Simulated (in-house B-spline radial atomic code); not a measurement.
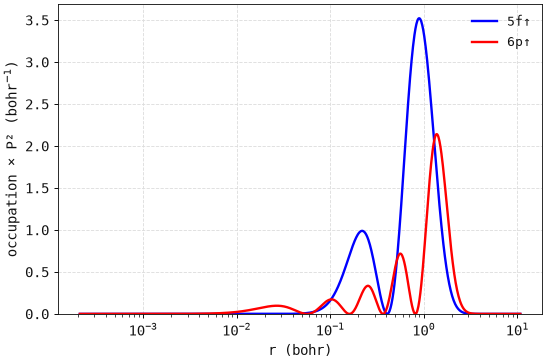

The Am⁹⁺ ion; electrons: [Xe] 4f14 5d10 5f3 6s2 6p2 7d1 (high spin). Computed with an in-house B-spline radial code: scalar-relativistic (spin-free one-electron X2C) r2SCAN, spin-polarised, spherical fractional occupations, Fermi nucleus, basis-set limit. Radial functions and radii carry no picture-change correction.

The plot shows the radial probability densities P² of 6p up and 5f up, each times its occupation.

> What does the plot show?

5f up: outer maximum at 0.896 bohr, ⟨r⟩ = 1.04 bohr, 1 node, eigenvalue −135.5 eV; 6p up: outer maximum at 1.38 bohr, ⟨r⟩ = 1.44 bohr, 4 nodes, eigenvalue −143.5 eV.

The calculation behind this took 0.19 s of wall time on one thread (processor not recorded).
